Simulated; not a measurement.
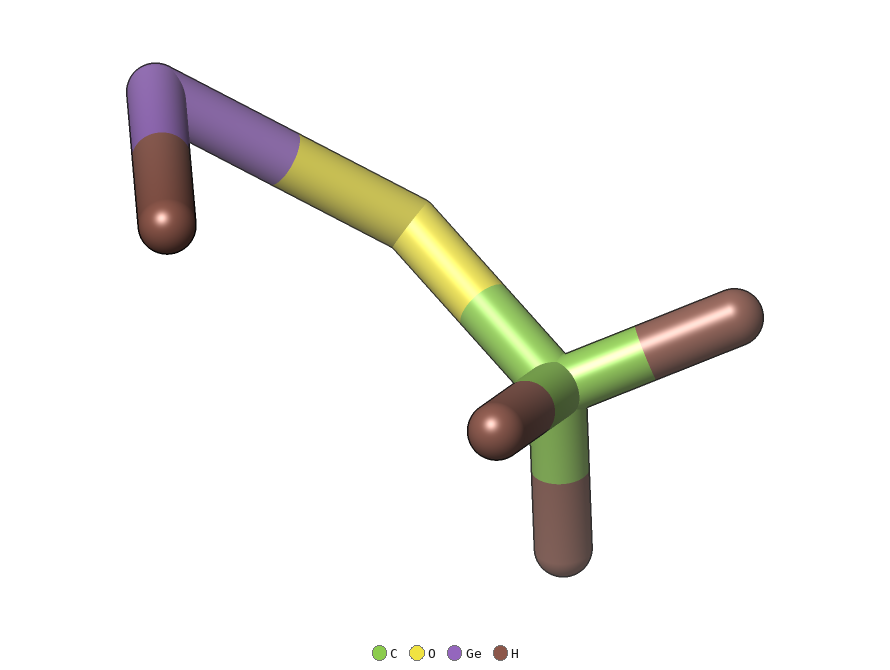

The geometry was computed by an optimisation with PBE0-D4/def2-TZVP. No frequency run is at hand to confirm it as a minimum. Level of theory: RKS PBE0-D4/def2-TZVP.

What does the calculation give?

The species is CH4GeO.
- dipole moment: 0.95 D
- dispersion correction: −9.1 kJ/mol

The PBE0-D4/def2-TZVP run behind this (7 atoms in its input) took 15 s on 2 threads of Arm Neoverse V2. The host was shared, so the time is rough. The program was a development build.
